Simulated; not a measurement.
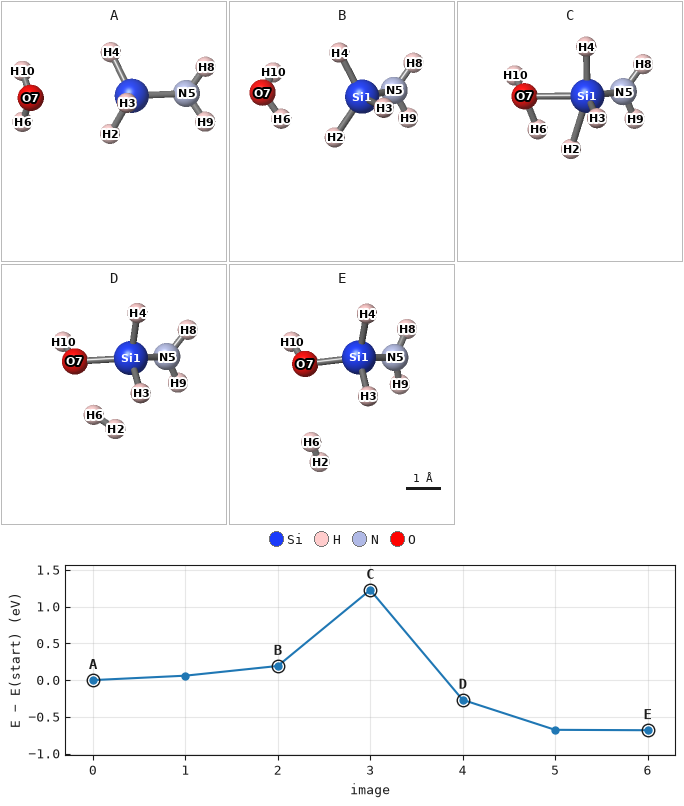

A nudged-elastic-band calculation for SiNH7O, made up of SiNH5 and H2O. Images are numbered from 0 (start) to 6 (end). Frames A to E are images 0, 2, 3, 4, 6. A ball-and-stick model, seen face on.

All numbers below come from an electronic-structure code, RKS PBE0-D4/def2-SVP. Settings: 5 movable images; climbing image.

### Describe the mechanism and the energy profile.

Breaking: H6–O7 (0.96 → 1.13 at the top → 2.69 Å), Si1–H2 (1.49 → 1.78 at the top → 3.92 Å). Forming: H2–H6 (2.73 → 1.15 at the top → 0.75 Å), Si1–O7 (3.07 → 1.89 at the top → 1.65 Å). The energy climbs by 1.23 eV to image 3 and then falls by 1.91 eV, so the end point sits at −0.68 eV. The band converged in 24 iterations. The largest component of the band force went from 4.6 to 0.042 eV/Å. The climbing image converged on the top of the path. The largest force component is 0.31 eV/Å at the start and 0.50 eV/Å at the end; unless such forces sit on atoms held in place, that end is no minimum, and the barrier measured from it can be far off.

Limits of the set-up: the start holds two separate molecules, 2.7 Å apart at their closest, whose relative position is a soft coordinate.

The run took 3 min on 2 threads of Arm Neoverse V2, on a shared host.
